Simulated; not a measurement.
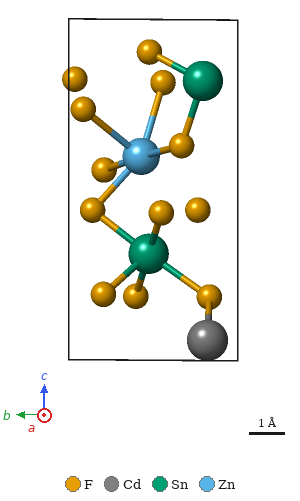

Starting frame of a dynamics run of an interface cell of composition ZnCdSn$_{2}$F$_{12}$ (16 atoms in the cell). A ball-and-stick model of the simulation cell, seen along the a axis. Bonds to atoms that aren't drawn are left out.

Method: DFT, PAW plane waves, PBE.

The input:
```yaml
crystal:
  lattice:
    - [5.343577, -0.025194, 0.030697]
    - [-2.649199, -4.872956, 0.003114]
    - [0.055907, -0.037504, 9.840311]
  atoms:
    - { symbol: F, position: [0.367281, 0.858687, 0.439116] }
    - { symbol: F, position: [0.582953, 0.452698, 0.432392] }
    - { symbol: F, position: [0.980749, 0.236666, 0.441683] }
    - { symbol: F, position: [0.24919, 0.168718, 0.18674] }
    - { symbol: F, position: [0.028642, 0.60324, 0.18738] }
    - { symbol: F, position: [0.660376, 0.794669, 0.192146] }
    - { symbol: Cd, position: [0.643163, 0.179531, 0.059744] }
    - { symbol: Sn, position: [0.308672, 0.527417, 0.312143] }
    - { symbol: Zn, position: [0.295814, 0.571323, 0.598021] }
    - { symbol: F, position: [0.031645, 0.44252, 0.814841] }
    - { symbol: F, position: [0.561698, 0.522559, 0.904409] }
    - { symbol: F, position: [0.576214, 0.332685, 0.630288] }
    - { symbol: F, position: [0.183101, 0.9635, 0.823067] }
    - { symbol: F, position: [0.681062, 0.913807, 0.734954] }
    - { symbol: F, position: [0.020939, 0.79072, 0.557186] }
    - { symbol: Sn, position: [0.614339, 0.206873, 0.820834] }
kpoints:
  mp_grid: { grid: [3, 3, 2] }
magnetization:
  spin_polarized: false
scf:
  occupations: { method: gaussian, width: 0.1 }
hamiltonian:
  pseudopotentials: { kind: paw }
  xc: pbe
basis:
  ecutwfc: 420
md:
  timestep: 0.5
  n_steps: 40
  ensemble: npt_langevin
  temperature: 1200.0
  initial_velocities: maxwell_boltzmann
  seed: 361390
  pressure: 0.0
```

Run as
```bash
dft run input.yaml --threads 2 --pin off --max-ram 2560MiB --backend cpu --events-out ev --progress --plain --runs-dir out
```

> Predict how the run goes.

Over the second half the temperature averages 1757 K (spread ±116 K). That is above the set 1200 K, because the structure releases potential energy faster than the thermostat removes it. The potential energy is still drifting at the end, so the run hasn't reached equilibrium. The pressure hasn't settled at its target of 0.0 GPa. The potential energy in the second half lies on average 124 meV per atom below the first frame. The first frame is far from relaxed (forces up to 7.2 eV/Å), so much of the motion is the structure settling. The mean pressure there is 4.4 GPa. The volume ends +2.1 % from the start. Root-mean-square distances from the starting positions over the second half, with the common drift of all atoms taken out: F 0.21 Å, Zn 0.10 Å, Sn 0.08 Å, Cd 0.07 Å. The run lasts only 20 fs, too short to tell vibration from diffusion. The conserved quantity stays between −0.04 and 0.0084 meV per atom of its start. A straight-line fit has a slope that amounts to +0.009 meV per atom over 20 fs (under 0.1 % of the mean kinetic energy), and the ripple about it is under 0.1 % of the kinetic energy's fluctuation. With a drift under 2 % and a ripple under 7 %, the integration is accurate.

Along the run (each row but the first and the last is the mean over the interval that it begins):

```json
{"time (fs)": "0.0", "potential energy (meV/atom)": "0.0", "T (K)": "1125", "p (GPa)": "-3.1"}
{"time (fs)": "2.5", "potential energy (meV/atom)": "-33.3", "T (K)": "1301", "p (GPa)": "-2.1"}
{"time (fs)": "5.0", "potential energy (meV/atom)": "-61.5", "T (K)": "1517", "p (GPa)": "-1.1"}
{"time (fs)": "7.5", "potential energy (meV/atom)": "-86.3", "T (K)": "1665", "p (GPa)": "0.3"}
{"time (fs)": "10.0", "potential energy (meV/atom)": "-104.7", "T (K)": "1661", "p (GPa)": "2.0"}
{"time (fs)": "12.5", "potential energy (meV/atom)": "-116.9", "T (K)": "1703", "p (GPa)": "3.7"}
{"time (fs)": "15.0", "potential energy (meV/atom)": "-126.4", "T (K)": "1698", "p (GPa)": "5.1"}
{"time (fs)": "17.5", "potential energy (meV/atom)": "-141.4", "T (K)": "1920", "p (GPa)": "6.2"}
{"time (fs)": "20.0", "potential energy (meV/atom)": "-155.4", "T (K)": "1986", "p (GPa)": "6.5"}
```

The paths of the atoms, magnified 2 times:

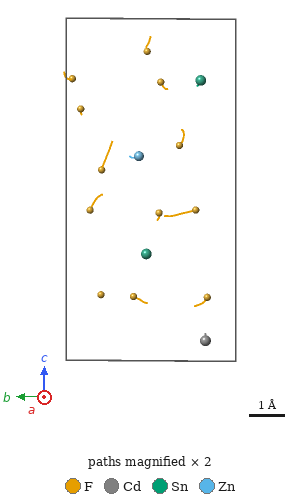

The run took roughly 13 core-minutes on a shared host.
